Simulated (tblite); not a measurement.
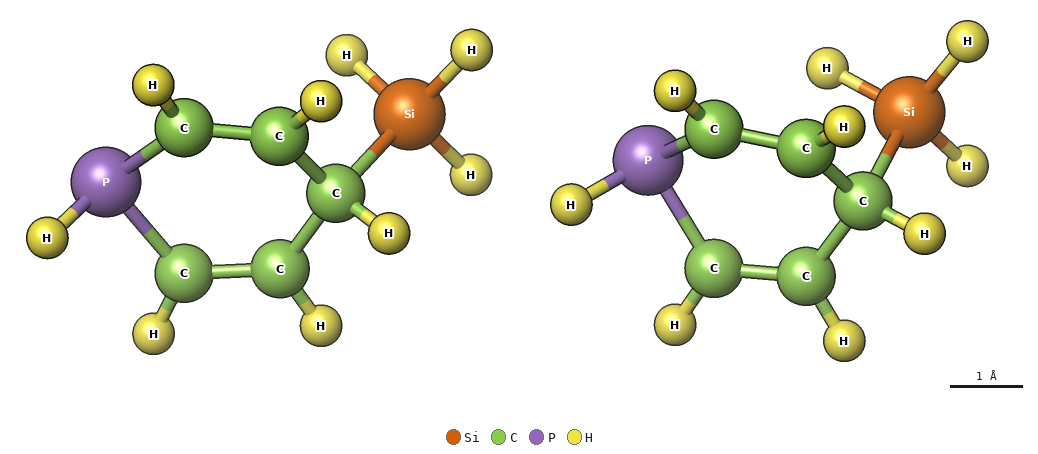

Two geometries of C5H9PSi, drawn at one scale. One is the start of a relaxation, the other its converged end. The picture is a ball-and-stick view, seen from a free direction.

Computed with tblite 0.8.0, GFN2-xTB geometry optimisation, gas phase. 

Which of the two is the end point?

The right one is the relaxed one. An H atom moves most after the best rigid fit: 0.68 Å. Largest moves by element: H 0.68 Å, P 0.55 Å, Si 0.27 Å, C 0.24 Å. Among the contacts that change: C–C 1.355 → 1.328 Å, H–Si 1.487 → 1.460 Å, C–C 1.516 → 1.490 Å, C–P 1.828 → 1.813 Å. Among the angles between lasting bonds that change: C–P–C 101.1° → 95.8°, C–C–H 104.7° → 109.2°, C–P–H 100.7° → 96.4°. The energy falls by 0.275 eV in 61 geometry steps.

The GFN2-xTB geometry optimisation behind this (16 atoms in its input) took 0.45 s of wall time on one thread of Arm Neoverse V1, with a peak memory of 0.18 GiB. The host was shared, so the time is rough.
